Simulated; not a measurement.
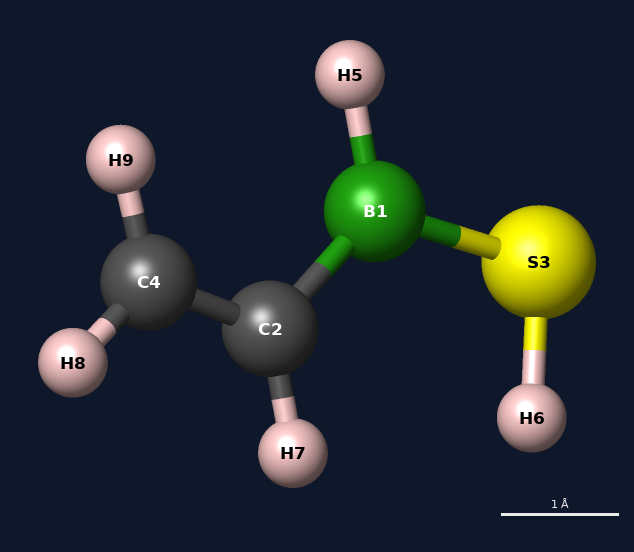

The atoms are numbered. The geometry was computed by an optimisation with PBE0-D4/def2-TZVP. No frequency run is at hand to confirm it as a minimum.

Estimate the angles C2–B1–S3, C2–B1–H5, S3–B1–H5, B1–C2–C4, B1–C2–H7, C4–C2–H7, B1–S3–H6, C2–C4–H8, C2–C4–H9.

| angle | degrees |
| --- | --- |
| C2–B1–S3 | 124.3 |
| C2–B1–H5 | 121.1 |
| S3–B1–H5 | 114.6 |
| B1–C2–C4 | 121.1 |
| B1–C2–H7 | 121.0 |
| C4–C2–H7 | 117.9 |
| B1–S3–H6 | 98.7 |
| C2–C4–H8 | 122.6 |
| C2–C4–H9 | 120.9 |

The PBE0-D4/def2-TZVP run behind this (9 atoms in its input) needed 25 s (wall time) on 2 threads of Arm Neoverse V1. The host was shared with other jobs. The program was a development build.
